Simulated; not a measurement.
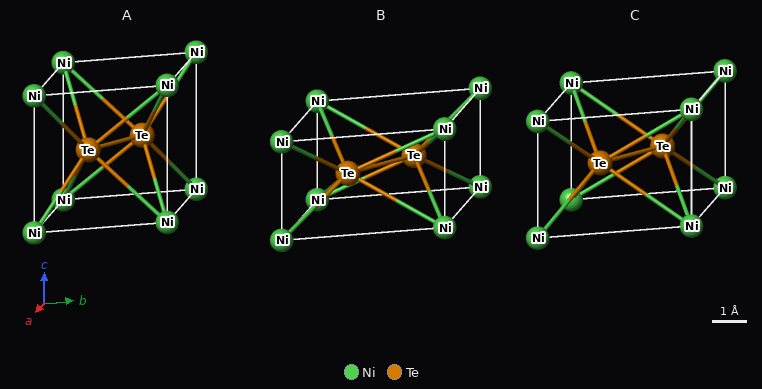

3 geometries from one relaxation of a crystal of NiTe2 (a generated structure, set up in P6/mmm) (coarse preliminary run), in shuffled order. A ball-and-stick model of the cell of the calculation, seen slightly off an axis.

The calculation used DFT PBE, scalar-relativistic, plane waves, PAW. Settings: plane-wave cutoff 420 eV; k-point mesh 6 × 6 × 4; occupations gaussian; smearing width 0.1 eV; collinear spin; cell and atoms relaxed; force threshold 0.04 eV/Å; at most 70 steps.

Question: Order the frames from highest to lowest energy.

Answer: A, C, B. They are steps 0, 4, 15, at +1606 meV per atom, +270 meV per atom relative to the last. The atoms keep their places relative to the cell (all moves are under 0.005 Å). The drawn cell changes as follows: a = b 4.235 → 5.191 Å (+22.6 %), c 4.277 → 3.077 Å (−28.1 %); the volume changes by +8.1 %. Among the contacts that change: Te–Te 4.277 → 3.077 Å, Te–Te 2.445 → 2.997 Å, Ni–Te 3.248 → 3.369 Å. The space group stays P6/mmm (No. 191). After 13 accepted moves (15 points after the start) the energy has fallen by 1606 meV per atom. All forces vanish by symmetry, so only the cell relaxes. The pressure goes from 35.23 to −0.05 GPa. The SCF was repeated twice at an unchanged geometry on a basis and grid sized afresh for the cell, which shifted the energy by 38.8 meV per atom at most. The program noted that the starting moments weren't kept. The run may lie on a higher electronic state than the lowest, so the end point isn't shown to be the ground-state structure.

Time and hardware: the PBE cell relaxation behind this (3 atoms in its input) needed 2.5 min on one thread of Arm Neoverse V2, with a peak memory of 0.46 GiB. Command: `dft run input.yaml --threads 1 --pin off --max-ram 2048MiB --backend cpu --events-out ev --progress --plain --runs-dir out`. The host was shared, so the time is rough. The program was a development build.
